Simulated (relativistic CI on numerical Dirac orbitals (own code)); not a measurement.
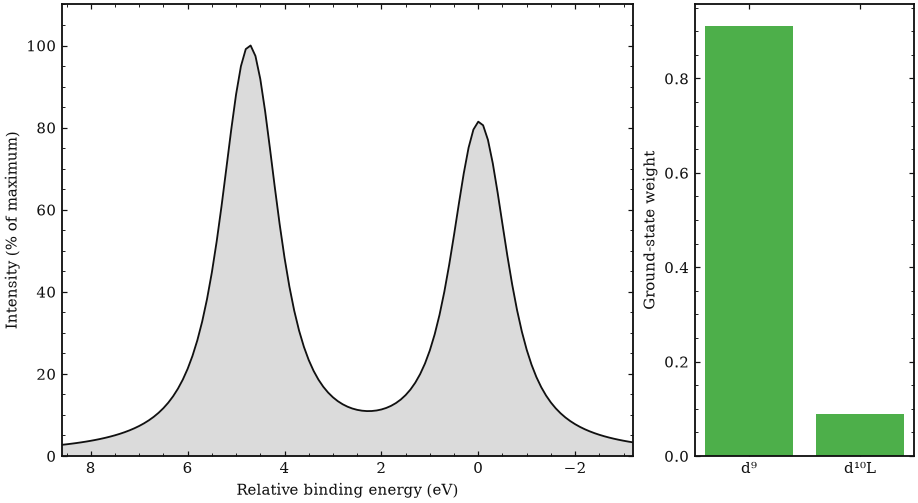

1s photoemission of nominal Cu²⁺ (d⁹) with Δ = 4.9, U_dd = 7, U_pd = 8.9, 10Dq = 1.45 (ligand 0), V(eg) = 2, V(t2g) = −0.87 eV, final-state hopping scaled by 0.9. Charge-transfer multiplet model of a cubic metal–ligand cluster, up to 1 ligand hole (L), atomic integrals computed for Dirac–Coulomb–Breit ions and scaled by 0.8, 300 K, Voigt broadening (Lorentzian 1.1 eV, Gaussian 0.6 eV). Energies are counted from the highest peak in the lower part of the range.

> Describe the spectrum and the ground state.

The main maxima lie at 0.0 eV (81) and 4.7 eV (100), heights in % of the largest. The ground state is 91 % d⁹ and 9 % d¹⁰L, with 9.09 d electrons and S = 0.50.
